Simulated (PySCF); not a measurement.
TiSe (triplet)

```yaml
atoms:
  - { symbol: Ti, position_ang: [0.0000, 0.0000, -1.3800] }
  - { symbol: Se, position_ang: [0.0000, 0.0000, 0.8280] }
```

⟨S²⟩ = 2.07, above the pure value of 2.00.

Theory: PySCF, PBE0/x2c-TZVPPall, spin-free X2C-1e, Gaussian nucleus, at a bond length of 2.208 Å.

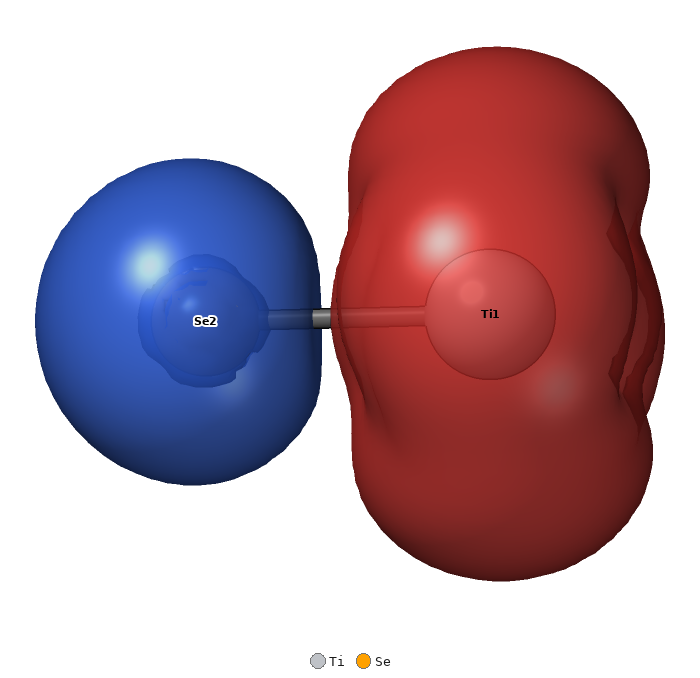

Figure 1. Isosurfaces of the spin density (α minus β) at +0.015 (red) and −0.015 e/Å³ (blue), seen from one side.

### Where is the unpaired spin?

The unpaired spin (2 electrons) lies mostly on Ti1 (about 2.2), in electrons by Hirshfeld's partition, with opposite, polarisation-induced spin on Se2.

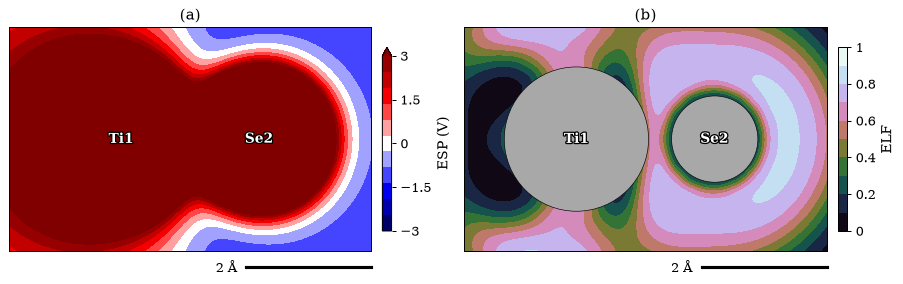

Figure 2. (a) molecular electrostatic potential; (b) electron localisation function on a plane that holds the molecular axis. Grey discs cover the atomic cores in the ELF map.

### Describe what can be read from this map.

- The plane passes through Ti and Se nuclei.
- Ti–Se (2.21 Å): the ELF peaks at about 0.65 in the valence shell of Se, 1.0 Å from its nucleus, and is about 0.50 at the midpoint.
- In this plane, outside the dense part of the molecule, the potential is most negative (−1.1 V) near Se2.

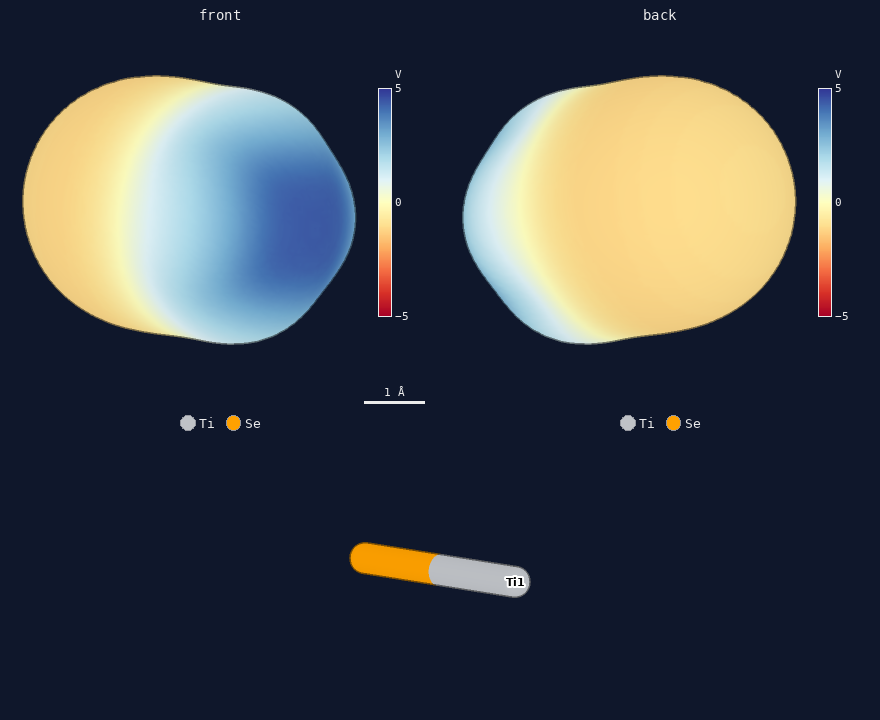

Figure 3. The molecular electrostatic potential painted on the density surface at 0.002 e/bohr³, seen from the front and from behind; the colour scale runs from red (negative) to blue (positive). The bare structure is drawn below in the same view.

### Where is the surface potential most negative and most positive?

The most negative region (about −1.2 V) lies over Se2, the most positive (about +4.4 V) over Ti1.
